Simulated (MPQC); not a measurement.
# BPH6 (SMILES [BH3-][PH3+]): SVWN4/6-311+G(d,p)

Aim: the energy change on altering one bond length of BPH6 at SVWN4/6-311+G**, from 2 runs. 

The calculation is run with MPQC 2.3.1.

10 further runs of the same task are left out: 2 that didn't finish, 8 set aside as unsound or not needed.

## 1. Starting point

BPH6 has 8 atoms, charge 0, and is taken as a singlet. As SMILES, `[BH3-][PH3+]`. The coordinates come from a PBE0-D4/def2-TZVP relaxation.

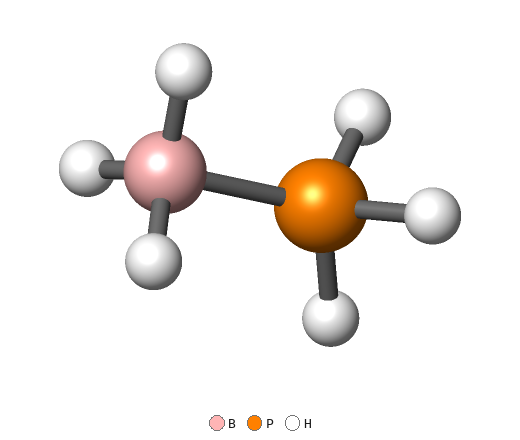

Viewed from a chosen angle; boron pink, phosphorus orange, hydrogen white.

## 2. A single-point energy at SVWN4/6-311+G(d,p)

Input file run.in:

```
% BH6P
molecule<Molecule>: (
  symmetry = c1
  unit = angstrom
  { atoms geometry } = {
    B  [ -0.556100 0.227200 -0.914000 ]
    P  [ 0.433900 -0.181600 0.667700 ]
    H  [ -1.693400 0.343100 -0.520100 ]
    H  [ -0.367800 -0.730200 -1.628000 ]
    H  [ -0.055500 1.254200 -1.309900 ]
    H  [ 0.418800 0.755700 1.718800 ]
    H  [ 1.823100 -0.380300 0.547100 ]
    H  [ 0.089200 -1.345200 1.382600 ]
  }
)
basis<GaussianBasisSet>: (
  name = "6-311+G**"
  molecule = $:molecule
  basisdir = "."
  puream = yes
)
mpqc: (
  checkpoint = no
  savestate = no
  restart = no
  do_energy = yes
  do_gradient = no
  optimize = no
  mole<CLKS>: (
    molecule = $:molecule
    basis = $:basis
    total_charge = 0
    memory = 1000000000
    print_evals = yes
    print_npa = yes
    maxiter = 60
    functional<StdDenFunctional>: ( name = "SVWN4" )
    integrator<RadialAngularIntegrator>: ( grid = fine )
    guess_wavefunction<CLHF>: (
      molecule = $:molecule
      total_charge = 0
      memory = 1000000000
      value_accuracy = 1e-3
      basis<GaussianBasisSet>: (
        name = "STO-2G"
        molecule = $:molecule
      )
    )
  )
)
```

The basis set 6-311+G** is read from a file made from the Basis Set Exchange's data (not shown).

Launch:

```
$ mpqc run.in > run.out
```

Output:

```text
MPQC: Massively Parallel Quantum Chemistry
[...]
      CLSCF::init: total charge = 0
[...]
      nbasis = 20
[...]
      iter     1 energy = -354.1683674593 delta = 4.22305e-01
[...]
  Integrated electron density error = -0.000396372066
  iter     1 energy = -367.2597209026 delta = 7.18786e-02
  Integrated electron density error = 0.000023457834
  iter     2 energy = -368.0932889620 delta = 3.94701e-02
[...]
  Integrated electron density error = 0.000010056350
  iter     7 energy = -368.1873531893 delta = 4.96895e-04
  Integrated electron density error = 0.000010036248
  iter     8 energy = -368.1873581516 delta = 5.97143e-05
  Integrated electron density error = 0.000010037490
  iter     9 energy = -368.1873582879 delta = 1.13278e-05
  Integrated electron density error = 0.000010035834
  iter    10 energy = -368.1873582909 delta = 1.74403e-06
[...]
  LUMO is    14   A =  -0.039139
  total scf energy = -368.1873582909
Value of the MolecularEnergy: -368.1873582909
[...]
        symmetry = c1
[...]
```

Wall time 31 s (1 thread of Arm Neoverse V2, shared host); peak memory 0.55 GiB.

## 3. The distorted shape

Edit run.in of step 2 so:

```diff
@@ -1,2 +1 @@
-% BH6P
 molecule<Molecule>: (
@@ -5,10 +4,10 @@
   { atoms geometry } = {
-    B  [ -0.556100 0.227200 -0.914000 ]
-    P  [ 0.433900 -0.181600 0.667700 ]
-    H  [ -1.693400 0.343100 -0.520100 ]
-    H  [ -0.367800 -0.730200 -1.628000 ]
-    H  [ -0.055500 1.254200 -1.309900 ]
-    H  [ 0.418800 0.755700 1.718800 ]
-    H  [ 1.823100 -0.380300 0.547100 ]
-    H  [ 0.089200 -1.345200 1.382600 ]
+    B  [ 0.012528       0.169252      -1.110942 ]
+    P  [ 1.002528      -0.239548       0.470758 ]
+    H  [ -1.693400       0.343100      -0.520100 ]
+    H  [ 0.200828      -0.788148      -1.824942 ]
+    H  [ 0.513128       1.196252      -1.506842 ]
+    H  [ 0.987428       0.697752       1.521858 ]
+    H  [ 2.391728      -0.438248       0.350158 ]
+    H  [ 0.657828      -1.403148       1.185658 ]
   }
```

The basis set 6-311+G** is read from a file made from the Basis Set Exchange's data (not shown).

Launch:

```
$ mpqc run.in > run.out
```

Output:

```text
MPQC: Massively Parallel Quantum Chemistry
[...]
      CLSCF::init: total charge = 0
[...]
      nbasis = 20
[...]
      iter     1 energy = -353.8530175994 delta = 4.26617e-01
[...]
  Integrated electron density error = -0.000348429247
  iter     1 energy = -367.1603206401 delta = 7.21765e-02
  Integrated electron density error = 0.000092256981
  iter     2 energy = -367.9978696427 delta = 4.11548e-02
[...]
  Integrated electron density error = 0.000011762759
  iter     9 energy = -368.1291893022 delta = 3.73698e-05
  Integrated electron density error = 0.000011759946
  iter    10 energy = -368.1291893113 delta = 1.39119e-05
  Integrated electron density error = 0.000011762152
  iter    11 energy = -368.1291893718 delta = 8.31197e-06
  Integrated electron density error = 0.000011761198
  iter    12 energy = -368.1291893743 delta = 1.96074e-06
[...]
  LUMO is    14   A =  -0.046090
  total scf energy = -368.1291893743
Value of the MolecularEnergy: -368.1291893743
[...]
        symmetry = c1
[...]
```

It took 35 s on 1 thread of Arm Neoverse V2, shared host; peak memory 0.55 GiB.

## 4. Summary of results

At SVWN4/6-311+G**:

```
                                                         quantity          value
                                        first shape: total energy  -368.18736 Eh
                                         first shape: HOMO energy       -7.29 eV
                                         first shape: LUMO energy       -1.07 eV
                                       first shape: HOMO–LUMO gap        6.22 eV
                                    distorted shape: total energy  -368.12919 Eh
                                     distorted shape: HOMO energy       -6.22 eV
                                     distorted shape: LUMO energy       -1.25 eV
                                   distorted shape: HOMO–LUMO gap        4.96 eV
energy change with the B1–H3 bond stretched from 1.209 to 1.814 Å       1.583 eV
```

What this shows: With the B1–H3 bond stretched from 1.209 to 1.814 Å the energy rises by 1.58 eV (153 kJ/mol). The first shape isn't relaxed at this level, so the change isn't measured from a minimum.
